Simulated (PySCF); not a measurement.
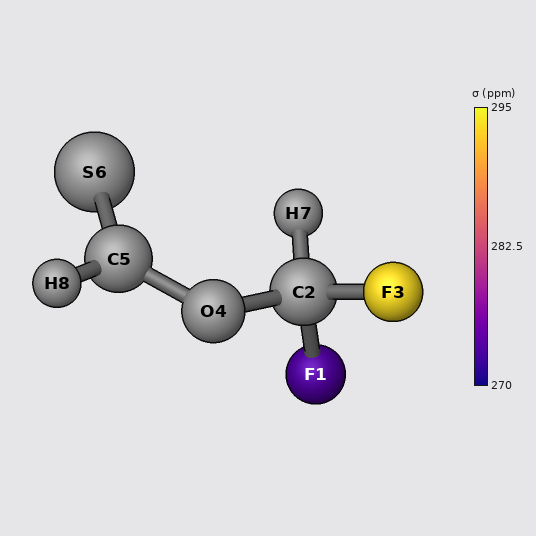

Atoms are coloured by their isotropic NMR shieldings (F only, the others grey). Geometry: an end point of a reaction path computed with GFN2-xTB. Level of theory: GIAO PBE0/pcSseg-1 NMR shielding, non-relativistic, gas phase (PySCF 2.14.0).

Give the isotropic NMR shieldings of the F atoms atom by atom.

```
atom  σ (ppm)
  F1    273.4
  F3    293.3
```

Cost: the PBE0/pcSseg-1 NMR shielding run behind this (8 atoms in its input) took 5 s of wall time on one thread of Intel Xeon 6975P-C, with a peak memory of 0.57 GiB. The host was shared with other jobs, which can slow a run.
